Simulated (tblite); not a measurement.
# Frequency calculation, with input and output: C2H6Al (charge +1)

The run: frequency calculation of C2H6Al, charge +1, SMILES [CH3][Al+][CH3]. Method and program: GFN2-xTB harmonic vibrations, gas phase (tblite 0.8.0).

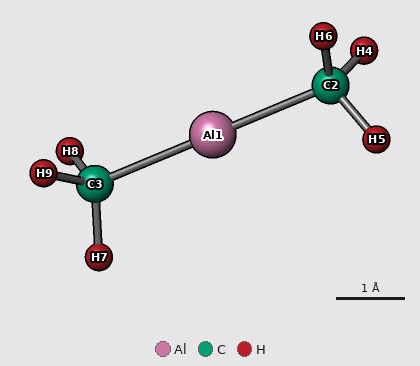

Figure 1. The input geometry (ball-and-stick view, seen at a tilt; atoms are numbered from 1 in the order of the input). Sticks mark near contacts. Bond lengths as drawn: Al–C 1.96 Å and C–H 1.10 Å.

### The input
```
{"job": {"kind": "ir", "xc": "GFN2-xTB", "basis": "xTB"}, "charge": 1, "multiplicity": 1}
Al     0.708228    -0.702675     0.016830
C      2.068375     0.686693     0.275437
C     -0.651792    -2.091950    -0.241208
H      1.987371     1.474514    -0.491280
H      3.085756     0.266636     0.216048
H      1.964102     1.168732     1.261220
H     -0.225652    -2.984564    -0.727413
H     -1.477953    -1.729929    -0.874567
H     -1.084631    -2.411070     0.720724
```

The first line tells a small driver script what to run in tblite; the rest is the geometry in Å.

Machine: 1 CPU thread, shared host.

Run as:
```bash
OMP_NUM_THREADS=1 python <driver script> task.json out
```

### What the program printed
```
mode    cm-1     km/mol
  1      44.4      0.00
  2     223.4      0.90
  3     223.5      0.89
  4     535.9      0.00
  5     575.4      0.01
  6     575.7      0.01
  7     649.6    133.63
  8     649.7    133.65
  9     789.8     89.23
 10    1217.6      2.05
 11    1236.6      0.00
 12    1335.8      0.44
 13    1335.9      0.58
 14    1340.0     40.39
 15    1340.1     40.42
 16    2869.7      0.55
 17    2870.0      0.74
 18    2873.2      0.50
 19    2875.6     22.61
 20    2876.1     21.97
 21    2882.5     22.73
ZPE 175.376  H(298)-E 192.806  G(298)-E 108.125 kJ/mol  S 284.02 J/(mol K)
```

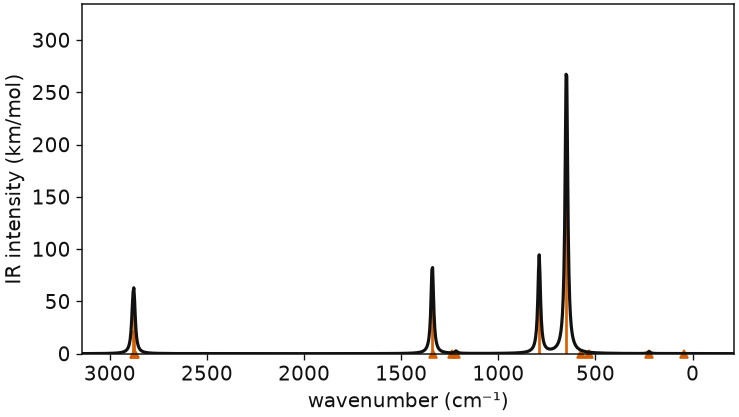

Figure 2. Harmonic infrared spectrum, unscaled: sticks (degenerate modes added up, dark ones marked on the axis) with a Lorentzian envelope of 16 cm⁻¹ full width, scaled to the tallest stick. 21 modes from 44 to 2882 cm⁻¹, none imaginary. The strongest line is at 650 cm⁻¹ (267 km/mol).

### Key numbers

```tsv
quantity	value
outcome	converged
total energy	−216.3875 eV
zero-point energy	41.9160 kcal/mol
peak memory	0.3 GiB
```

A run of the GFN2-xTB harmonic vibrations calculation behind this (9 atoms in its input) needed 0.45 s of wall time on one thread of Intel Xeon Platinum 8175M. The machine was shared with other jobs, which can slow a run.
